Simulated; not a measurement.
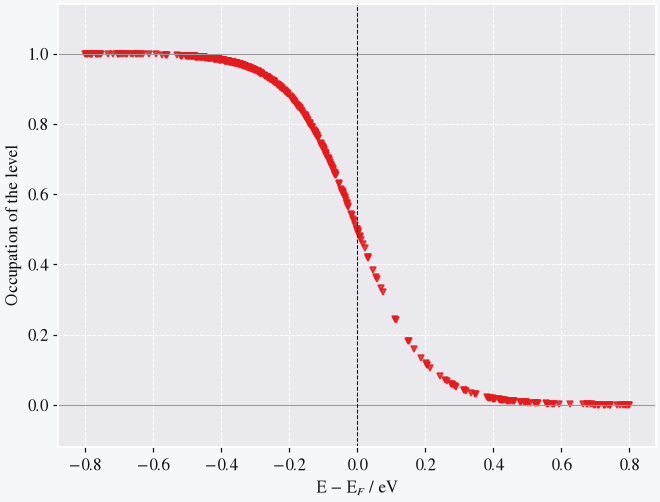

Occupations of the one-electron levels of the k mesh against their energy, from a run on TmGe₂Rh₂, space group P1, 5 atoms in the cell, with the program.

> Which smearing scheme was used (Fermi-Dirac, Gaussian, Methfessel-Paxton or cold), and about what width?

Fermi-Dirac smearing with a width of 0.1 eV. The occupations stay between 0 and 1 and have long exponential tails; the slope at the Fermi level is 1/(4 × width).

Cost: the run behind this (5 atoms in its input) took 1.8 min of wall time on one thread of Intel Xeon Platinum 8488C (Sapphire Rapids), with a peak memory of 1.1 GiB. The host was shared, and the program was a development build.
